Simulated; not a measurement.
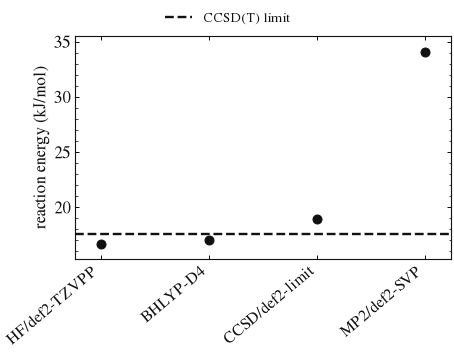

Electronic reaction energy of C₂H₇FSi (FCC[SiH3]) + HBr (Br) → CH₂BrF (FCBr) + CH₆Si (C[SiH3]) (SMILES in brackets) at several levels (functionals in def2-TZVPP unless a basis is named), isolated molecules at PBE0-D4 triple-zeta geometries, minima by their frequencies, no zero-point or thermal terms. The line is frozen-core CCSD(T) at the basis limit (MP2 extrapolated from triple and quadruple zeta, plus CCSD(T) less MP2 in a smaller set). The distance of MP2/def2-SVP to the limit includes basis error.

Which level comes closest to the line (CCSD(T) limit), and which misses most?

Closest BHLYP-D4 (17.0 kJ/mol), against 17.5 kJ/mol; farthest MP2/def2-SVP (34.1 kJ/mol).

Give the values.

| level | kJ/mol | less CCSD(T) limit |
| --- | --- | --- |
| HF/def2-TZVPP | 16.7 | −0.8 |
| BHLYP-D4 | 17.0 | −0.5 |
| CCSD/def2-limit | 18.9 | 1.4 |
| MP2/def2-SVP | 34.1 | 16.5 |
| CCSD(T) limit | 17.5 | 0.0 |

Caveats: no scalar relativity up to krypton; outer-core shells are correlated without core-valence functions, which makes the correlated values less sure; one conformer of each flexible molecule.
